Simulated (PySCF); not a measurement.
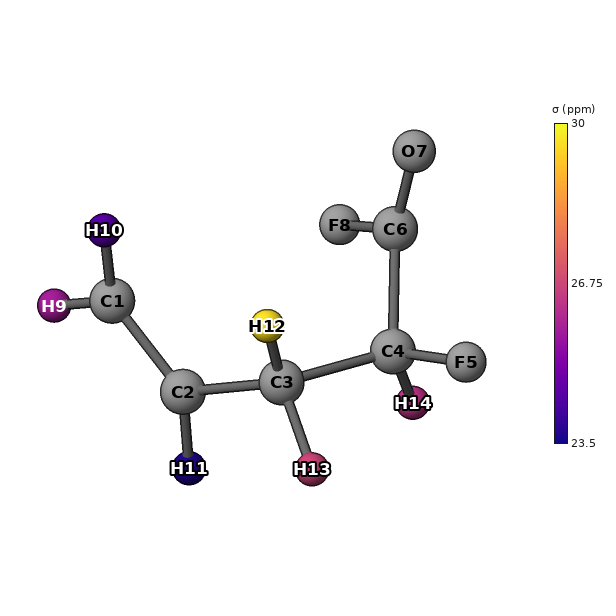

Atoms are coloured by their isotropic NMR shieldings (H only, the others grey). Geometry: a distorted geometry made from a computed GFN2-xTB structure, not a minimum. Properties computed with GIAO PBE0/pcSseg-1 NMR shielding, non-relativistic, gas phase (PySCF 2.14.0).

List the isotropic NMR shieldings of the H atoms.

```tsv
atom	σ (ppm)
H9	25.86
H10	24.49
H11	23.71
H12	29.59
H13	26.73
H14	26.37
```

Cost: the PBE0/pcSseg-1 NMR shielding run behind this (14 atoms in its input) took 19 s on one thread of Arm Neoverse V2, with a peak memory of 0.92 GiB. The host was shared with other jobs, which can slow a run.
